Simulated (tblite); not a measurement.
## C4H15N3OSi: frequency calculation

C4H15N3OSi, computed with GFN2-xTB harmonic vibrations, gas phase (tblite 0.8.0).

It belongs to a series of runs on one base structure; here: H on C replaced by NHCH3.

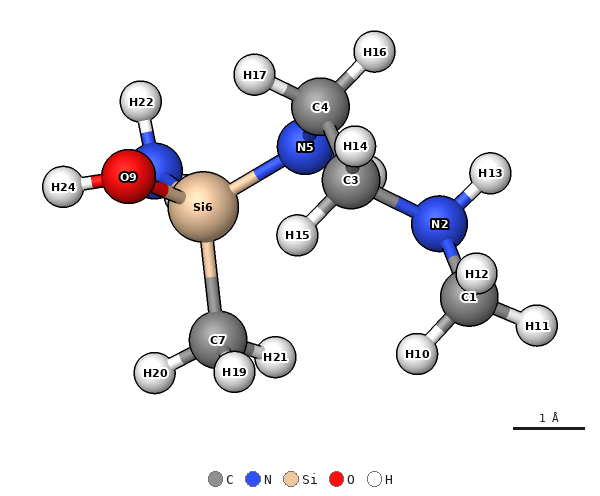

Figure 1. The structure (ball-and-stick view, seen at a tilt; atoms are numbered from 1 in the order of the input).

Key numbers

```json
{"quantity": "outcome", "value": "converged"}
{"quantity": "total energy", "value": "−839.1799 eV"}
{"quantity": "zero-point energy", "value": "127.0550 kcal/mol"}
{"quantity": "hardware", "value": "1 CPU thread, shared host"}
{"quantity": "wall time", "value": "3.8 s"}
{"quantity": "peak memory", "value": "0.19 GiB"}
```

Input file
```
{"job": {"kind": "ir", "xc": "GFN2-xTB", "basis": "xTB"}, "charge": 0, "multiplicity": 1}
C      2.972882    -1.494690    -0.454286
N      2.205803    -0.283860    -0.652598
C      1.597325     0.207632     0.570358
C      0.738882     1.441502     0.285597
N     -0.344285     1.178143    -0.632982
Si    -1.818058     0.409121    -0.146549
C     -2.006442    -1.388856    -0.736441
N     -3.245685     1.226400    -0.702757
O     -1.801553     0.547524     1.484693
H      2.296028    -2.285486    -0.129167
H      3.425226    -1.789744    -1.399750
H      3.767797    -1.394202     0.301667
H      2.805851     0.440034    -1.040428
H      2.345235     0.451623     1.346867
H      0.947670    -0.580649     0.958998
H      1.368577     2.236029    -0.133887
H      0.304927     1.793310     1.220529
H      0.032713     0.867824    -1.517719
H     -1.273072    -2.039026    -0.270262
H     -2.992496    -1.781021    -0.509371
H     -1.865565    -1.461136    -1.809870
H     -3.330839     2.204722    -0.474011
H     -3.515424     1.091347    -1.662337
H     -2.627233     0.423223     1.944725
```

The first line tells a small driver script what to run in tblite; the rest is the geometry in Å.

Run as:
```bash
OMP_NUM_THREADS=1 python <driver script> task.json out
```

What the program printed
```
mode    cm-1     km/mol
  1     -10.4      0.87
  2      30.3      0.36
  3      83.7      0.84
  4      92.8      0.63
  5      98.2      2.80
  6     144.8      2.69
  7     170.8      0.97
  8     187.4      1.98
  9     197.8      7.91
 10     227.8      9.10
 11     243.7     43.32
 12     247.9     12.98
 13     271.2      8.05
 14     298.1    108.22
 15     319.0      6.71
 16     390.4      4.35
 17     508.9     12.74
 18     575.0    113.46
 19     608.1    198.04
 20     674.7     21.99
 21     766.6     23.02
 22     795.7      2.94
 23     810.3     17.89
 24     813.3     26.59
 25     828.6    164.25
 26     848.3    225.64
 27     896.3    106.94
 28     910.4    118.57
 29     915.7    288.23
 30     958.8    120.50
 31    1016.9      8.01
 32    1049.5     17.53
 33    1116.4     56.77
 34    1135.2      2.49
 35    1160.3     69.66
 36    1162.5     29.46
 37    1230.1     44.16
 38    1238.9     29.09
 39    1322.5      6.54
 40    1335.6      3.83
 41    1377.7     98.91
 42    1383.9     14.98
 43    1402.8     12.07
 44    1420.3      9.02
 45    1469.3      0.95
 46    1480.5      6.38
 47    1488.7      3.68
 48    1495.2      0.02
 49    1501.3      0.66
 50    1502.5      3.21
 51    1535.8     53.67
 52    2793.4    110.15
 53    2845.9    127.75
 54    2897.7     80.46
 55    2972.1     41.36
 56    3000.4     39.88
 57    3009.5     28.24
 58    3017.8     45.96
 59    3047.8     41.02
 60    3049.0     48.37
 61    3054.2     16.60
 62    3338.7     17.96
 63    3431.7      5.71
 64    3473.2      1.16
 65    3521.9      2.91
 66    3682.8     16.13
```

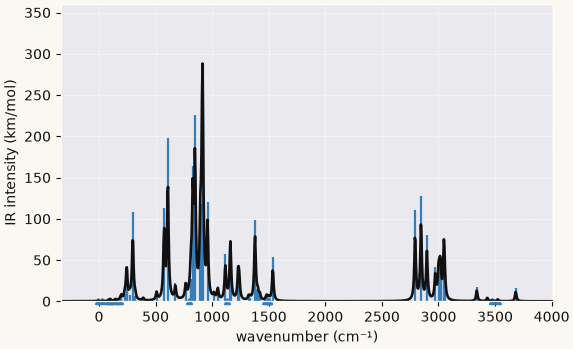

Figure 2. Harmonic infrared spectrum, unscaled: sticks (degenerate modes added up, dark ones marked on the axis) with a Lorentzian envelope of 16 cm⁻¹ full width, scaled to the tallest stick; imaginary modes are drawn at negative wavenumbers. 66 modes from 10i to 3683 cm⁻¹, 1 imaginary beyond 8i (10i cm⁻¹): not a clean minimum; so soft a mode can be a shallow saddle, an incomplete relaxation or noise of the force constants. The strongest line is at 916 cm⁻¹ (288 km/mol).

Hardware: one thread of Intel Xeon at 2.5 GHz. The machine was shared with other jobs.
